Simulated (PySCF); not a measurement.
# Geometry relaxation, with input and output: B₂F₄ (part 1 of 2)

System: B₂F₄ (diboron tetrafluoride).
Method: PBE/6-31G*, RKS (PySCF 2.14.0).

The geometry comes from this level: GFN2-xTB symmetrised.

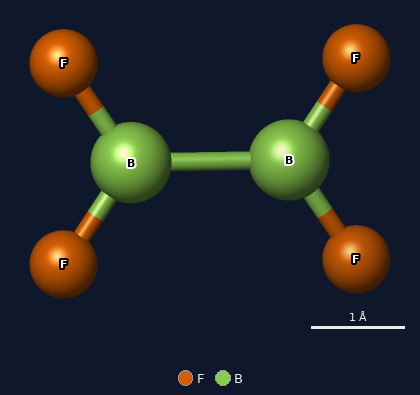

**Figure 1.** The input geometry (ball-and-stick view, seen on its broad side).

**Input file (job.py)**
```python
from pyscf import gto, dft, symm
from pyscf.hessian import thermo
from pyscf.geomopt.geometric_solver import kernel as optimise

system = gto.M(
    atom='''
F      1.459753    -1.374585     3.048631
B      0.542867    -1.340560     0.737341
F      0.551929    -3.593029    -0.316283
B     -0.542867     1.340560    -0.737341
F     -1.464842     1.373631    -3.046620
F     -0.546839     3.593983     0.314273
''',
    unit='bohr',
    charge=0,
    spin=0,
    verbose=3,
    max_memory=1860,
    basis='6-31g*',
)

calc0 = dft.RKS(system)
calc0.xc = 'pbe'
calc0.grids.level = 4
calc0.conv_tol = 1e-10
converged, mol_eq = optimise(calc0, maxsteps=80)
print('converged:', converged)
print(mol_eq.tostring())

calc0.reset(mol_eq)
system = mol_eq
calc0.kernel()
etot = calc0.e_tot
print('E = %.10f Eh' % etot)
hess = calc0.Hessian().kernel()
modes = thermo.harmonic_analysis(system, hess)
thermo.dump_normal_mode(system, modes)
symm.geom.TOLERANCE = 1e-3  # for the symmetry number
th = thermo.thermo(calc0, modes['freq_au'], 298.15, 101325)
thermo.dump_thermo(system, th)
```

Launched with:
```bash
OMP_NUM_THREADS=1 python job.py
```

**Output**
```
#|     Arguments passed to driver run_optimizer():      |#
customengine              <pyscf.geomopt.geometric_solver.PySCFEngine object>
maxiter                   80
----------------------------------------------------------
Custom engine selected.
Bonds will be generated from interatomic distances less than 1.20 times sum of covalent radii
18 internal coordinates being used (instead of 18 Cartesians)
Internal coordinate system (atoms numbered from 1):
Distance 1-2
Distance 2-3
Distance 2-4
Distance 4-5
Distance 4-6
Angle 1-2-4
Angle 3-2-4
Angle 2-4-6
Angle 5-4-6
Out-of-Plane 2-1-3-4
Out-of-Plane 4-2-5-6
Dihedral 1-2-4-5
Dihedral 1-2-4-6
Dihedral 3-2-4-5
Dihedral 3-2-4-6
Translation-X 1-6
Translation-Y 1-6
Translation-Z 1-6
Rotation-A 1-6
Rotation-B 1-6
Rotation-C 1-6
<class 'geometric.internal.Distance'> : 5
<class 'geometric.internal.Angle'> : 4
<class 'geometric.internal.OutOfPlane'> : 2
<class 'geometric.internal.Dihedral'> : 4
<class 'geometric.internal.TranslationX'> : 1
<class 'geometric.internal.TranslationY'> : 1
<class 'geometric.internal.TranslationZ'> : 1
<class 'geometric.internal.RotationA'> : 1
<class 'geometric.internal.RotationB'> : 1
<class 'geometric.internal.RotationC'> : 1
> ===== Optimization Info: ====
> Job type: Energy minimization
> Maximum number of optimization cycles: 80
> Initial / maximum trust radius (Angstrom): 0.100 / 0.300
> Convergence Criteria:
> Will converge when all 5 criteria are reached:
>  |Delta-E| < 1.00e-06
>  RMS-Grad  < 3.00e-04
>  Max-Grad  < 4.50e-04
>  RMS-Disp  < 1.20e-03
>  Max-Disp  < 1.80e-03
> === End Optimization Info ===

Geometry optimization cycle 1
Cartesian coordinates (Angstrom)
 Atom        New coordinates             dX        dY        dZ
   F   0.772468  -0.727399   1.613266    0.000000  0.000000  0.000000
   B   0.287273  -0.709394   0.390184    0.000000  0.000000  0.000000
   F   0.292068  -1.901349  -0.167370    0.000000  0.000000  0.000000
   B  -0.287273   0.709394  -0.390184    0.000000  0.000000  0.000000
   F  -0.775161   0.726894  -1.612202    0.000000  0.000000  0.000000
   F  -0.289375   1.901854   0.166306    0.000000  0.000000  0.000000
converged SCF energy = -448.820787523176
--------------- RKS_Scanner gradients ---------------
         x                y                z
0 F    -0.0054502772    -0.0116171567    -0.0193286409
1 B     0.0005463455    -0.0013557745     0.0007389325
2 F     0.0047567349     0.0132942201     0.0183946454
3 B    -0.0005463013     0.0013557428    -0.0007388475
4 F     0.0055046953     0.0116277888     0.0193045615
5 F    -0.0048109907    -0.0133035075    -0.0183721881
----------------------------------------------
cycle 1: E = -448.820787523  dE = -448.821  norm(grad) = 0.0464456
Step    0 : Gradient = 1.896e-02/2.320e-02 (rms/max) Energy = -448.8207875232
Hessian Eigenvalues: 2.30000e-02 2.77252e-02 2.80734e-02 ... 6.29568e-01 6.29588e-01 6.29588e-01

Geometry optimization cycle 2
Cartesian coordinates (Angstrom)
 Atom        New coordinates             dX        dY        dZ
   F   0.762737  -0.612880   1.642009   -0.009731  0.114519  0.028743
   B   0.294937  -0.729733   0.399721    0.007664 -0.020339  0.009537
   F   0.226745  -1.855222  -0.310488   -0.065323  0.046127 -0.143118
   B  -0.273613   0.705497  -0.357355    0.013659 -0.003897  0.032829
   F  -0.744275   0.588042  -1.598503    0.030886 -0.138852  0.013698
   F  -0.266543   1.904212   0.224714    0.022832  0.002358  0.058408
converged SCF energy = -448.82048804973
--------------- RKS_Scanner gradients ---------------
         x                y                z
0 F    -0.0029348084     0.0176815664     0.0009596224
1 B     0.0067891815    -0.0215856552     0.0069667403
2 F    -0.0065564324     0.0054262662    -0.0141258424
3 B    -0.0007627223     0.0054907240     0.0006628754
4 F     0.0023845952    -0.0069182153     0.0027872414
5 F     0.0011070704    -0.0000923907     0.0027645599
----------------------------------------------
cycle 2: E = -448.82048805  dE = 0.000299473  norm(grad) = 0.0354411
Step    1 : Displace = 1.058e-01/1.647e-01 (rms/max) Trust = 1.000e-01 (=) Grad = 1.447e-02/2.368e-02 (rms/max) E (change) = -448.8204880497 (+2.995e-04) Quality = -0.045
Hessian Eigenvalues: 2.30000e-02 2.77252e-02 2.80734e-02 ... 6.29573e-01 6.29587e-01 6.41188e-01

Geometry optimization cycle 3
Cartesian coordinates (Angstrom)
 Atom        New coordinates             dX        dY        dZ
   F   0.771682  -0.671926   1.636696    0.008945 -0.059045 -0.005313
   B   0.289853  -0.714115   0.394460   -0.005084  0.015618 -0.005262
   F   0.258500  -1.883544  -0.243081    0.031755 -0.028322  0.067407
   B  -0.284250   0.716724  -0.378887   -0.010636  0.011227 -0.021532
   F  -0.763709   0.641542  -1.622395   -0.019434  0.053499 -0.023892
   F  -0.272395   1.911207   0.213135   -0.005853  0.006995 -0.011579
converged SCF energy = -448.824254204568
--------------- RKS_Scanner gradients ---------------
         x                y                z
0 F    -0.0004151214     0.0035565615     0.0006717713
1 B     0.0011497827    -0.0052823116     0.0004132862
2 F    -0.0012303729     0.0009050406    -0.0027454359
3 B     0.0000859468     0.0024544736     0.0013685926
4 F     0.0001738010    -0.0026095800    -0.0007759801
5 F     0.0002480513     0.0009886418     0.0011105075
----------------------------------------------
cycle 3: E = -448.824254205  dE = -0.00376615  norm(grad) = 0.00837604
Step    2 : Displace = 4.996e-02/7.985e-02 (rms/max) Trust = 5.000e-02 (-) Grad = 3.420e-03/5.422e-03 (rms/max) E (change) = -448.8242542046 (-3.766e-03) Quality = 1.047
Hessian Eigenvalues: 2.30000e-02 2.77252e-02 2.80734e-02 ... 6.29523e-01 6.29575e-01 6.39714e-01

Geometry optimization cycle 4
Cartesian coordinates (Angstrom)
 Atom        New coordinates             dX        dY        dZ
   F   0.772875  -0.678943   1.635339    0.001193 -0.007018 -0.001357
   B   0.289169  -0.711620   0.393890   -0.000684  0.002494 -0.000570
   F   0.268560  -1.893235  -0.221055    0.010061 -0.009691  0.022026
   B  -0.287517   0.709915  -0.390620   -0.003267 -0.006808 -0.011733
   F  -0.773574   0.674769  -1.632207   -0.009865  0.033227 -0.009812
   F  -0.270415   1.898000   0.211349    0.001980 -0.013207 -0.001786
converged SCF energy = -448.824458747087
--------------- RKS_Scanner gradients ---------------
         x                y                z
0 F     0.0000174170    -0.0001499163     0.0000130816
1 B     0.0001108939    -0.0002839459     0.0001355007
2 F    -0.0000691875     0.0007203958     0.0001368410
3 B     0.0006363224    -0.0007592454     0.0012602245
4 F    -0.0002899241     0.0010346830    -0.0002796726
5 F    -0.0004015978    -0.0005592156    -0.0012581638
----------------------------------------------
cycle 4: E = -448.824458747  dE = -0.000204543  norm(grad) = 0.00255657
Step    3 : Displace = 2.004e-02/3.557e-02 (rms/max) Trust = 7.071e-02 (+) Grad = 1.044e-03/1.603e-03 (rms/max) E (change) = -448.8244587471 (-2.045e-04) Quality = 0.866
Hessian Eigenvalues: 2.29997e-02 2.77252e-02 2.80734e-02 ... 6.29559e-01 6.32116e-01 6.58693e-01

Geometry optimization cycle 5
Cartesian coordinates (Angstrom)
 Atom        New coordinates             dX        dY        dZ
   F   0.772620  -0.680104   1.633380   -0.000255 -0.001161 -0.001959
   B   0.288215  -0.710391   0.392057   -0.000955  0.001230 -0.001833
   F   0.268178  -1.893440  -0.221455   -0.000382 -0.000205 -0.000400
   B  -0.287917   0.713048  -0.390159   -0.000400  0.003132  0.000461
   F  -0.772532   0.668691  -1.631842    0.001042 -0.006078  0.000365
   F  -0.269729   1.900889   0.214149    0.000686  0.002888  0.002800
converged SCF energy = -448.82447028468
--------------- RKS_Scanner gradients ---------------
         x                y                z
0 F     0.0000004901    -0.0003704740    -0.0001365312
1 B    -0.0001458175     0.0002190434    -0.0002569590
2 F     0.0001116424     0.0001298700     0.0003107696
3 B     0.0002190260     0.0000556256     0.0005701447
4 F    -0.0001318329    -0.0001742017    -0.0004333812
5 F    -0.0000521066     0.0001399266    -0.0000405881
----------------------------------------------
cycle 5: E = -448.824470285  dE = -1.15376e-05  norm(grad) = 0.00102601
Step    4 : Displace = 3.558e-03/6.339e-03 (rms/max) Trust = 1.000e-01 (+) Grad = 4.189e-04/6.133e-04 (rms/max) E (change) = -448.8244702847 (-1.154e-05) Quality = 0.820
Hessian Eigenvalues: 2.29982e-02 2.77252e-02 2.80737e-02 ... 6.12780e-01 6.29682e-01 6.63561e-01

Geometry optimization cycle 6
Cartesian coordinates (Angstrom)
 Atom        New coordinates             dX        dY        dZ
   F   0.772457  -0.677566   1.633307   -0.000163  0.002538 -0.000074
   B   0.288338  -0.711195   0.391866    0.000123 -0.000804 -0.000191
   F   0.267958  -1.894371  -0.221875   -0.000221 -0.000931 -0.000420
   B  -0.288069   0.712111  -0.390994   -0.000152 -0.000936 -0.000835
   F  -0.773214   0.670761  -1.632215   -0.000682  0.002070 -0.000373
   F  -0.268748   1.898957   0.215302    0.000981 -0.001932  0.001153
converged SCF energy = -448.82447308797
--------------- RKS_Scanner gradients ---------------
         x                y                z
0 F     0.0000154246    -0.0000493453     0.0000522202
1 B     0.0000194724     0.0000225831     0.0000612655
2 F    -0.0000219735     0.0000205493    -0.0000781685
3 B     0.0001002053     0.0000078815     0.0002563309
4 F    -0.0000678281    -0.0000435322    -0.0002162206
5 F    -0.0000438853     0.0000420525    -0.0000672681
----------------------------------------------
cycle 6: E = -448.824473088  dE = -2.80329e-06  norm(grad) = 0.000392852
Step    5 : Displace = 1.836e-03/2.767e-03 (rms/max) Trust = 1.414e-01 (+) Grad = 1.604e-04/2.753e-04 (rms/max) E (change) = -448.8244730880 (-2.803e-06) Quality = 1.242
Hessian Eigenvalues: 2.29858e-02 2.77253e-02 2.80739e-02 ... 6.19423e-01 6.30692e-01 7.20411e-01

Geometry optimization cycle 7
Cartesian coordinates (Angstrom)
 Atom        New coordinates             dX        dY        dZ
   F   0.772357  -0.676190   1.632396   -0.000100  0.001376 -0.000910
   B   0.288148  -0.711582   0.391076   -0.000190 -0.000388 -0.000790
   F   0.268008  -1.895528  -0.221329    0.000051 -0.001157  0.000546
   B  -0.288286   0.711663  -0.391783   -0.000217 -0.000449 -0.000789
   F  -0.774003   0.672857  -1.632501   -0.000789  0.002096 -0.000286
   F  -0.267659   1.897446   0.216657    0.001089 -0.001510  0.001356
converged SCF energy = -448.82447387685
--------------- RKS_Scanner gradients ---------------
         x                y                z
0 F    -0.0000029484    -0.0000088584     0.0000226224
1 B     0.0000437863     0.0000814692     0.0001512682
2 F    -0.0000241776    -0.0000336153    -0.0001087283
3 B     0.0000023689    -0.0000405213    -0.0000139460
4 F     0.0000048579     0.0000129623    -0.0000087988
5 F    -0.0000234421    -0.0000114595    -0.0000392057
----------------------------------------------
cycle 7: E = -448.824473877  dE = -7.8888e-07  norm(grad) = 0.000223385
Step    6 : Displace = 1.576e-03/2.043e-03 (rms/max) Trust = 2.000e-01 (+) Grad = 9.120e-05/1.773e-04 (rms/max) E (change) = -448.8244738768 (-7.889e-07) Quality = 1.283
Hessian Eigenvalues: 2.29223e-02 2.77254e-02 2.80739e-02 ... 6.19055e-01 6.31139e-01 7.41612e-01

Geometry optimization cycle 8
Cartesian coordinates (Angstrom)
 Atom        New coordinates             dX        dY        dZ
   F   0.772467  -0.675579   1.631389    0.000111  0.000611 -0.001007
   B   0.287938  -0.711958   0.390229   -0.000210 -0.000375 -0.000847
   F   0.267824  -1.896462  -0.221016   -0.000184 -0.000934  0.000313
   B  -0.288402   0.711621  -0.392094   -0.000116 -0.000041 -0.000311
   F  -0.774685   0.674361  -1.632487   -0.000682  0.001504  0.000014
   F  -0.266673   1.896672   0.217855    0.000985 -0.000775  0.001198
converged SCF energy = -448.824474096932
--------------- RKS_Scanner gradients ---------------
         x                y                z
0 F    -0.0000187597    -0.0000038968    -0.0000155075
1 B     0.0000342584     0.0000772675     0.0001222763
2 F    -0.0000032780    -0.0000415763    -0.0000580052
3 B    -0.0000456254    -0.0000309984    -0.0001279927
4 F     0.0000381086     0.0000063118     0.0000697677
5 F    -0.0000051142    -0.0000072929     0.0000094526
----------------------------------------------
cycle 8: E = -448.824474097  dE = -2.20082e-07  norm(grad) = 0.000231862
```

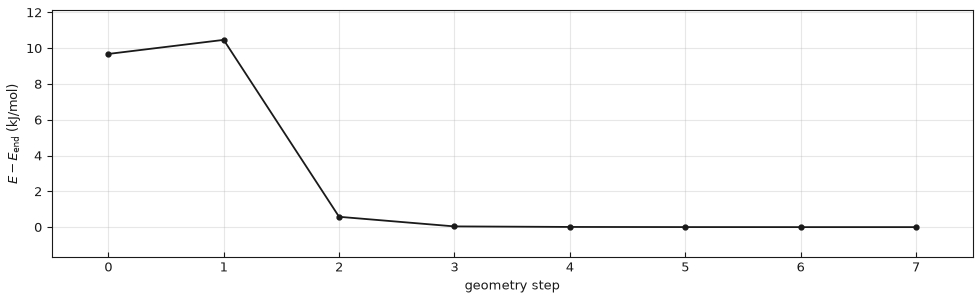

**Figure 2.** Progress of the relaxation, step by step (steps are counted from 0).

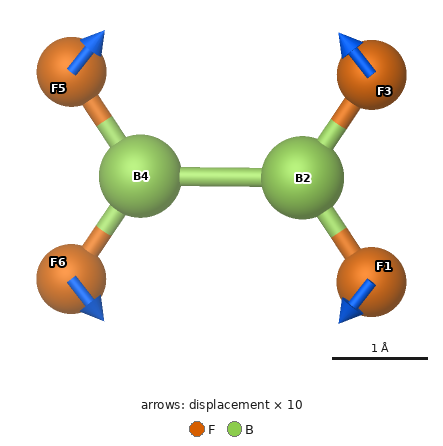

**Figure 3.** The starting structure with the displacements as blue arrows, magnified 10 times (ball-and-stick view, seen at a tilt). The two geometries are laid on each other by the best rigid fit. The largest moves after the best rigid fit, 0.057 Å, are those of F1, F3, F5 and F6. Largest moves by element: F 0.057 Å, B 0.003 Å. Among the contacts that change: B2–F3 1.316 → 1.333 Å, B2–B4 1.718 → 1.724 Å. Among the angles that change: F1–B2–F3 112.3° → 117.2°, F1–B2–B4 123.8° → 121.4°. After 7 geometry steps the energy has fallen by 9.68 kJ/mol. The largest force component goes from 0.99 to 0.0066 eV/Å. (Atoms are counted from 1 in the order of the input.)

Run time: the PySCF run behind this (6 atoms in its input) took 4.9 min on one thread of Arm Neoverse V1. The host was shared, so the time is rough.
